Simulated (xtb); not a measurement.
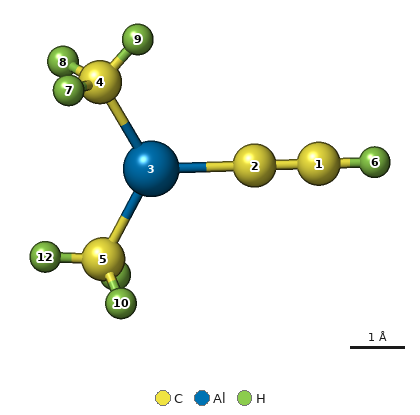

Fig. 1: The input geometry (ball-and-stick view, seen at a tilt; atoms are numbered from 1 in the order of the input). Sticks mark near contacts.

**Calculation of the molecule and its ions of C4H7Al**

C4H7Al, computed with GFN1-xTB, ALPB solvent ethanol (xtb 6.7.1).

The geometry was optimised with GFN2-xTB.

The input (coord):
```
$coord
     -0.980852896356      5.677455374303      1.031002448252  c
     -0.609398880669      3.455795076435      0.624157641703  c
      0.020244635973     -0.121333645284     -0.016907379637  al
     -1.574034147424     -2.646723953985      2.271014275065  c
      2.234092806042     -1.028060144676     -2.919277263214  c
     -1.304595106849      7.613804821876      1.385516958958  h
     -0.198353212945     -3.832158600593      3.265669731036  h
     -2.847152086215     -3.950292939548      1.287612138167  h
     -2.699874390966     -1.690959061659      3.723896190914  h
      4.120271914732     -0.194407464797     -2.728893025336  h
      1.483106195486     -0.318171297877     -4.712840894536  h
      2.502052191062     -3.068883101048     -3.146702022860  h
$end
```

File detailed.inp:
```
$chrg 0
$spin 0
$end
```

Run as:
```bash
xtb coord --vip --gfn 2 --input detailed.inp --alpb ethanol | tee xtb.out
```

Log:
```
* xtb version 6.7.1
   ID    Z sym.   atoms
    1    6 c      1, 2, 4, 5
    2   13 al     3
    3    1 h      6-12

           -------------------------------------------------
          |                Calculation Setup                |
           -------------------------------------------------

          program call               : xtb coord --vip --gfn 2 --input detailed.inp --alpb ethanol
          coordinate file            : coord
          omp threads                :                     1

           -------------------------------------------------
          |                 G F N 1 - x T B                 |
           -------------------------------------------------

      * Hamiltonian:
        H0-scaling (s, p, d)           1.850000    2.250000    2.000000
        zeta-weighting                 0.000000
      * Dispersion:
        s8                             2.400000
        a1                             0.630000
        a2                             5.000000
        s9                             0.000000
      * Repulsion:
        kExp                           1.500000
        rExp                           1.000000
      * Coulomb:
        alpha                          2.000000
        third order                    atomic
        anisotropic                    false
      * Halogen bond correction:
        rad-scale                      1.300000
        damping                        0.440000

      * Solvation model:               ALPB
        Solvent                        ethanol
        Parameter file                 internal GFN1-xTB/ALPB
        Dielectric constant                2.5300E+01
        Reference state                gsolv [1 M gas/solution]
        Free energy shift                  3.9695E-03 Eh       2.4909E+00 kcal/mol
        Temperature                        2.9815E+02 K
        Density                            7.8930E-01 kg/L
        Solvent mass                       4.6070E+01 g/mol
        Interaction kernel             P16
        Born radius scaling (c1)           1.6636E+00
        Born radii integrator          GBOBC
        Born offset                        0.0000E+00 a0       0.0000E+00 AA
        H-bond correction              true
        Ion screening                  false
        Surface tension                    1.0000E-05 Eh       1.5569E+01 dyn/cm
        Grid points                               230 per atom

          ...................................................
          :                      SETUP                      :
          :.................................................:
          :  # basis functions                  40          :
          :  # atomic orbitals                  39          :
          :  # shells                           25          :
          :  # electrons                        26          :
          :  # halogen bonds                     0          :
          :  max. iterations                   250          :
          :  Hamiltonian                  GFN1-xTB          :
          :  restarted?                      false          :
          :  GBSA solvation                   true          :
          :  PC potential                    false          :
          :  electronic temp.          300.0000000     K    :
          :  accuracy                    1.0000000          :
          :  -> integral cutoff          0.2500000E+02      :
          :  -> integral neglect         0.1000000E-07      :
          :  -> SCF convergence          0.1000000E-05 Eh   :
          :  -> wf. convergence          0.2000000E-04 e    :
          :  Broyden damping             0.4000000          :
          :  net charge                          0          :
          :  unpaired electrons                  0          :
          ...................................................

 iter      E             dE          RMSdq      gap      omega  full diag
   1    -13.6532231 -0.136532E+02  0.830E+00    5.10       0.0  T
   2    -13.6571644 -0.394131E-02  0.500E+00    5.14       1.0  T
   3    -13.6575107 -0.346310E-03  0.211E-01    5.12       1.0  T
   4    -13.6576146 -0.103855E-03  0.938E-02    5.13       1.0  T
   5    -13.6576262 -0.115820E-04  0.161E-02    5.13       1.8  T
   6    -13.6576270 -0.840292E-06  0.177E-03    5.13      16.3  T
   7    -13.6576270 -0.140908E-07  0.684E-04    5.13      42.2  T
   8    -13.6576270 -0.189333E-08  0.217E-04    5.13     133.0  T
   9    -13.6576270 -0.134103E-09  0.114E-05    5.13    2521.6  T
  10    -13.6576270 -0.994760E-13  0.399E-06    5.13    7231.5  T

   *** convergence criteria satisfied after 10 iterations ***

         #    Occupation            Energy/Eh            Energy/eV
      -------------------------------------------------------------
         1        2.0000           -0.6149435             -16.7335
       ...           ...                  ...                  ...
         7        2.0000           -0.5065274             -13.7833
         8        2.0000           -0.5028523             -13.6833
         9        2.0000           -0.5026002             -13.6764
        10        2.0000           -0.4498136             -12.2401
        11        2.0000           -0.4496630             -12.2360
        12        2.0000           -0.4359585             -11.8630
        13        2.0000           -0.4094775             -11.1425 (HOMO)
        14                         -0.2209020              -6.0110 (LUMO)
        15                         -0.2122839              -5.7765
        16                         -0.1969311              -5.3588
        17                         -0.1184459              -3.2231
        18                         -0.1101543              -2.9975
       ...                                ...                  ...
        39                          1.2884049              35.0593
      -------------------------------------------------------------
                  HL-Gap            0.1885755 Eh            5.1314 eV
             Fermi-level           -0.3151898 Eh           -8.5767 eV

 SCC (total)                   0 d,  0 h,  0 min,  0.009 sec
 SCC setup                      ...        0 min,  0.000 sec (  2.819%)
 Dispersion                     ...        0 min,  0.000 sec (  0.315%)
 classical contributions        ...        0 min,  0.000 sec (  0.100%)
 integral evaluation            ...        0 min,  0.002 sec ( 20.922%)
 iterations                     ...        0 min,  0.003 sec ( 34.483%)
 molecular gradient             ...        0 min,  0.004 sec ( 40.016%)
 printout                       ...        0 min,  0.000 sec (  1.203%)

         :::::::::::::::::::::::::::::::::::::::::::::::::::::
         ::                     SUMMARY                     ::
         :::::::::::::::::::::::::::::::::::::::::::::::::::::
         :: total energy             -13.421353202004 Eh    ::
         :: w/o Gsasa/hb/shift       -13.412649793791 Eh    ::
         :: gradient norm              0.011961476626 Eh/a0 ::
         :: HOMO-LUMO gap              5.131400588062 eV    ::
         ::.................................................::
         :: SCC energy               -13.657627012913 Eh    ::
         :: -> electrostatic           0.005894836961 Eh    ::
         :: -> Gsolv                  -0.009609451885 Eh    ::
         ::    -> Gelec               -0.000906043672 Eh    ::
         ::    -> Gsasa               -0.010551967754 Eh    ::
         ::    -> Ghb                 -0.002120983203 Eh    ::
         ::    -> Gshift               0.003969542743 Eh    ::
         :: repulsion energy           0.239727216214 Eh    ::
         :: dispersion energy         -0.003453405306 Eh    ::
         :: halogen bond corr.         0.000000000000 Eh    ::
         :: add. restraining           0.000000000000 Eh    ::
         :: total charge               0.000000000000 e     ::
         :::::::::::::::::::::::::::::::::::::::::::::::::::::

           -------------------------------------------------
          |        vertical delta SCC IP calculation        |
           -------------------------------------------------

 iter      E             dE          RMSdq      gap      omega  full diag
   1    -13.1920169 -0.131920E+02  0.153E+00    5.13       0.0  T
   2    -13.2010729 -0.905597E-02  0.860E-01    5.29       1.0  T
   3    -13.2063701 -0.529715E-02  0.561E-01    5.26       1.0  T
   4    -13.2094930 -0.312297E-02  0.280E-01    5.30       1.0  T
   5    -13.2096055 -0.112509E-03  0.737E-02    5.30       1.0  T
   6    -13.2096221 -0.165996E-04  0.167E-02    5.30       1.7  T
   7    -13.2096259 -0.375948E-05  0.466E-03    5.30       6.2  T
   8    -13.2096261 -0.190352E-06  0.232E-03    5.30      12.5  T
   9    -13.2096261 -0.406173E-07  0.830E-04    5.30      34.8  T
  10    -13.2096261 -0.110329E-07  0.919E-05    5.30     314.1  T
  11    -13.2096261 -0.118424E-09  0.351E-05    5.30     823.4  T
     SCC iter.                  ...        0 min,  0.003 sec
     gradient                   ...        0 min,  0.004 sec
------------------------------------------------------------------------
empirical IP shift (eV):    4.8455
delta SCC IP (eV):    7.3452
------------------------------------------------------------------------
           -------------------------------------------------
          |                Property Printout                |
           -------------------------------------------------

    * Orbital Energies and Occupations

         #    Occupation            Energy/Eh            Energy/eV
      -------------------------------------------------------------
         1        2.0000           -0.6847925             -18.6342
         2        2.0000           -0.6798929             -18.5008
         3        2.0000           -0.6693598             -18.2142
         4        2.0000           -0.6082150             -16.5504
         5        2.0000           -0.5817060             -15.8290
         6        2.0000           -0.5769905             -15.7007
         7        2.0000           -0.5756048             -15.6630
         8        2.0000           -0.5719379             -15.5632
         9        2.0000           -0.5715324             -15.5522
        10        2.0000           -0.5076524             -13.8139
        11        2.0000           -0.5058433             -13.7647
        12        1.9997           -0.5007524             -13.6262
        13        1.0003           -0.4854003             -13.2084 (HOMO)
        14                         -0.2907711              -7.9123 (LUMO)
        15                         -0.2700855              -7.3494
        16                         -0.2536346              -6.9017
        17                         -0.1768899              -4.8134
        18                         -0.1691840              -4.6037
        19                         -0.1689091              -4.5962
        20                         -0.1587914              -4.3209
        21                         -0.1503142              -4.0903
        22                         -0.1221470              -3.3238
        23                         -0.1127953              -3.0693
        24                         -0.0832043              -2.2641
       ...                                ...                  ...
        39                          1.2341274              33.5823
      -------------------------------------------------------------
                  HL-Gap            0.1946292 Eh            5.2961 eV
             Fermi-level           -0.4405797 Eh          -11.9888 eV

  Mulliken/CM5 charges         n(s)   n(p)   n(d)
     1      0.04347 -0.00704   1.135  2.822  0.000
     2     -0.11612 -0.08836   1.214  2.902  0.000
     3      0.45115  0.32794   1.288  0.916  0.344
     4     -0.10911 -0.22256   1.074  3.035  0.000
     5     -0.10828 -0.22175   1.074  3.034  0.000
     6      0.11755  0.17226   0.882  0.000  0.000
     7      0.11929  0.17211   0.881  0.000  0.000
     8      0.11930  0.17212   0.881  0.000  0.000
     9      0.12196  0.17540   0.878  0.000  0.000
    10      0.12302  0.17616   0.877  0.000  0.000
    11      0.12315  0.17631   0.877  0.000  0.000
    12      0.11463  0.16742   0.885  0.000  0.000

Wiberg/Mayer (AO) data.
largest (>0.10) Wiberg bond orders for each atom

 ---------------------------------------------------------------------------
     #   Z sym  total        # sym  WBO       # sym  WBO       # sym  WBO
 ---------------------------------------------------------------------------
     1   6      3.952 --     2      2.697     6      0.951     3      0.185
     2   6      3.887 --     1      2.697     3      0.930     4      0.121
                             5      0.119
     3  13      3.040 --     2      0.930     4      0.791     5      0.789
                             1      0.185
     4   6      3.857 --     7      0.921     8      0.921     9      0.917
                             3      0.791     5      0.124     2      0.121
     5   6      3.854 --    12      0.928    11      0.915    10      0.915
                             3      0.789     4      0.124     2      0.119
     6   1      0.976 --     1      0.951
     7   1      0.982 --     4      0.921
     8   1      0.982 --     4      0.921
     9   1      0.983 --     4      0.917
    10   1      0.982 --     5      0.915
    11   1      0.982 --     5      0.915
    12   1      0.983 --     5      0.928
 ---------------------------------------------------------------------------

Topologies differ in total number of bonds
Writing topology from bond orders to xtbtopo.mol

 dipole moment from electron density (au)
     X       Y       Z
   0.1424  -0.7227  -0.1267  total (Debye):    1.900

           -------------------------------------------------
          | TOTAL ENERGY              -12.973352328982 Eh   |
          | GRADIENT NORM               0.046397206417 Eh/α |
          | HOMO-LUMO GAP               5.296130138949 eV   |
           -------------------------------------------------

------------------------------------------------------------------------
------------------------------------------------------------------------
 total:
 *  cpu-time:     0 d,  0 h,  0 min,  0.024 sec
 * ratio c/w:     1.000 speedup
 SCF:
 *  cpu-time:     0 d,  0 h,  0 min,  0.018 sec
 * ratio c/w:     1.000 speedup
```

Standard error:
```
normal termination of xtb
```

Results in brief:

```csv
quantity,value
outcome,converged
electrons treated,26
total energy,−13.421353 hartree
dispersion energy,−0.003453 hartree
solvation energy,−0.009609 hartree
basis functions,40
hardware,"1 thread of Arm Neoverse V1, 24 GiB of memory available, shared host"
peak memory,0.073 GiB
```
